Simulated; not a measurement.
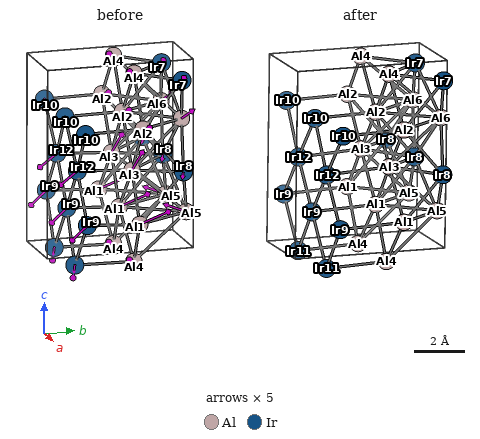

The structure of solid AlIr (a generated structure, set up in P1) (coarse preliminary run) before (left) and after (right) a relaxation, at one scale. The purple arrows give the displacements (the part carried along by the change of the cell is left out), magnified 5 times.

A ball-and-stick model of the cell of the calculation, repeated 2 × 1 × 1 with one cell outlined, seen slightly off an axis.

Theory: DFT PBE, scalar-relativistic, plane waves, PAW. Settings: plane-wave cutoff 420 eV; k-point mesh 6 × 4 × 4; occupations gaussian; smearing width 0.2 eV; no spin polarisation; cell and atoms relaxed; force threshold 0.025 eV/Å; at most 60 steps.

Q: Summarise the run.

A: The run was cut off at its time limit before the relaxation converged, so the last structure is only a point on the way. The largest move relative to the cell is that of Al1, 0.42 Å along [3 1 1]. By element the largest moves are Al 0.42 Å, Ir 0.34 Å. Cell: a 3.814 → 3.858 Å (+1.2 %), b 6.078 → 6.150 Å (+1.2 %), c 7.802 → 7.756 Å (−0.6 %), α 88.1° → 86.5°, β 89.7° → 90.1°, γ 90.1° → 80.8°. Volume +0.3 %. Among the contacts that change: Al1–Ir9 2.191 → 2.612 Å, Al3–Ir12 2.252 → 2.577 Å, Al1–Al5 3.082 → 2.786 Å, Al5–Ir11 2.326 → 2.615 Å. The space group stays P1 (No. 1). Over 3 geometry steps the energy falls by 1.725 eV per cell of the calculation. Largest force component: 3.5 eV/Å at the start, 1.5 eV/Å at the end. The pressure goes from 9.67 to 1.60 GPa.

The PBE cell relaxation behind this (12 atoms in its input) was stopped at its time limit after 9.2 min of wall time on one thread of Intel Xeon at 2.5 GHz (Skylake/Cascade Lake), with a peak memory of 0.74 GiB. The command was `dft run input.yaml --threads 1 --pin off --max-ram 2560MiB --backend cpu --events-out ev --progress --plain --runs-dir out`. The host was shared, so the time is rough. The program was a development build.
